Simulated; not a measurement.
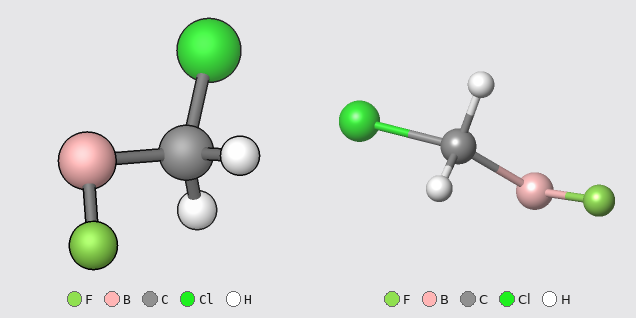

Simulated data, not a measurement (program: the program).

The same structure drawn twice, from different directions.

Charge −1, singlet.

Description:

Formula CH2BClF(-). This geometry has Cs symmetry. Coordination: 1 B bent; 1 C tetrahedral.

Run time: a run of the calculation behind this (6 atoms in its input) took 22 s (wall time) on 2 threads of Intel Xeon Platinum 8259CL. The host was shared, so the time is rough. The program was a development build.
